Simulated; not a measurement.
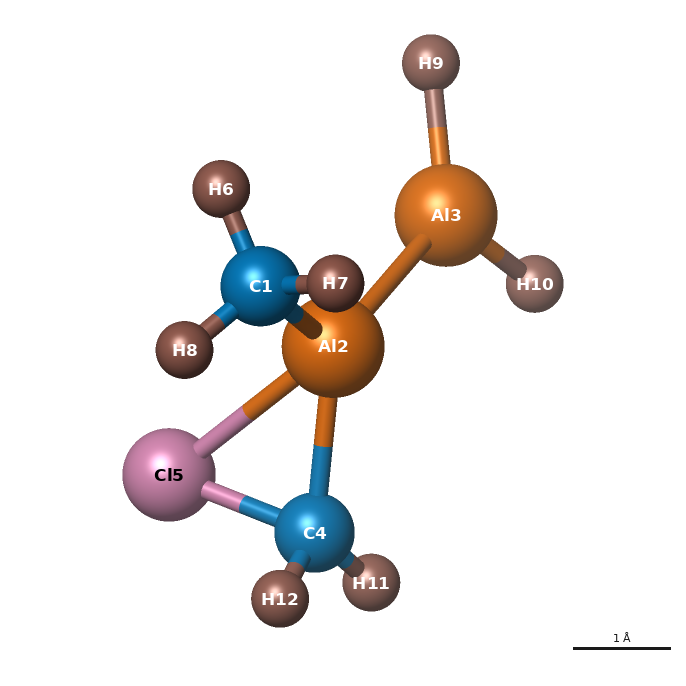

Orthographic view with a scale bar. The computed structure is the end point of a PBE0-D4/def2-TZVP optimisation. No frequency run is at hand to confirm it as a minimum.

Write Cartesian coordinates in Å in the frame of the picture: x to the right, y up, z towards the viewer, origin at the mean of the atomic positions.

```xyz
12
C2H7Al2Cl
C   -0.65   0.67   1.81
Al   0.10   0.04   0.11
Al   1.27   1.41  -1.75
C   -0.09  -1.89  -0.25
Cl  -1.61  -1.29  -1.13
H   -1.06   1.68   1.73
H    0.12   0.70   2.58
H   -1.44   0.01   2.17
H    1.12   2.99  -1.92
H    2.20   0.69  -2.85
H    0.50  -2.41  -1.00
H   -0.45  -2.58   0.51
```

The PBE0-D4/def2-TZVP relaxation behind this (12 atoms in its input) took 3.5 min (wall time) on 4 threads of Arm Neoverse N1. The host was shared with other jobs. The program was a development build.
